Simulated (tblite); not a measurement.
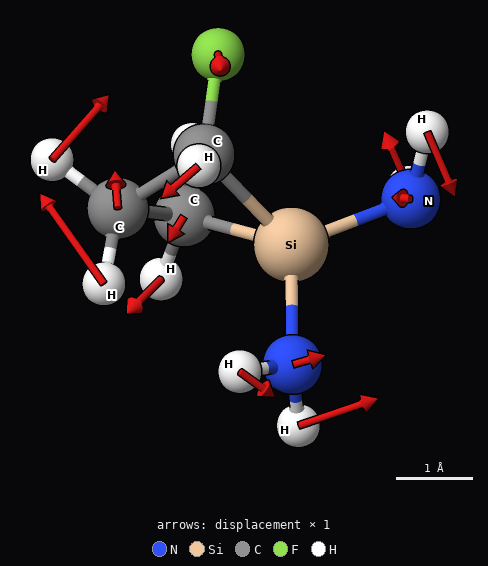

A relaxation of C3H9FN2Si. The starting structure is drawn; red arrows show the displacements, at their true length. The two geometries are superimposed by the best rigid fit.

Style: ball-and-stick. Shown at a tilt.

Method: GFN2-xTB geometry optimisation, gas phase (tblite). 

Describe the change and its energy.

Answer. The largest move after the best rigid fit is that of an H atom, 1.54 Å. Largest moves by element: H 1.54 Å, F 0.92 Å, C 0.59 Å, N 0.48 Å, Si 0.10 Å. Some distances before and after: C–Si 1.854 → 1.935 Å, C–Si 1.842 → 1.916 Å, N–Si 1.781 → 1.722 Å, C–H 1.132 → 1.093 Å. Among the angles between lasting bonds that change: C–C–C 88.8° → 100.6°, N–Si–N 115.4° → 105.7°, Si–N–H 108.4° → 117.6°. Among other motions, torsion angles change about N–Si by about 70°, C–C by about 50°, C–C by about 50°. The energy falls by 30.8 kcal/mol in 119 geometry steps. Cost: 2.3 s on 1 thread of Intel(R) Xeon(R) Processor @ 2.50GHz (shared host).
